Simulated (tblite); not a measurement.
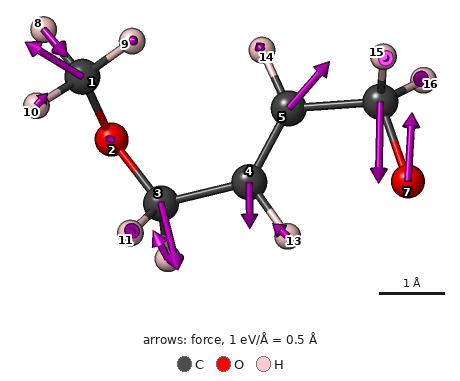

Starting geometry of C₅H₉O₂ (multiplicity 2) with the computed forces as purple arrows. The picture is a ball-and-stick view, seen face on.

The calculation used tblite 0.8.0, GFN2-xTB geometry optimisation, gas phase. 

> Is this structure relaxed? If not, where do the atoms go?

It isn't relaxed: the largest force vector, on an O atom, is 2.89 eV/Å. The final displacements have little in common with the starting forces (cosine between the two patterns 0.18). The energy falls by 0.582 eV in 89 geometry steps. The largest moves after the best rigid fit, 0.46 Å, are those of O and H atoms. Largest moves by element: H 0.46 Å, O 0.45 Å, C 0.14 Å. Among the contacts that change: C–O 1.389 → 1.307 Å, C–O 1.349 → 1.407 Å, C–H 1.139 → 1.088 Å, C–H 1.145 → 1.102 Å. Bond angles that change, for instance: H–C–H 111.3° → 98.7°, C–C–O 109.8° → 119.5°, O–C–H 113.0° → 105.7°.

Run time: the GFN2-xTB geometry optimisation behind this (16 atoms in its input) took 0.47 s of wall time on one thread of Arm Neoverse V1, with a peak memory of 0.18 GiB. The host was shared with other jobs.
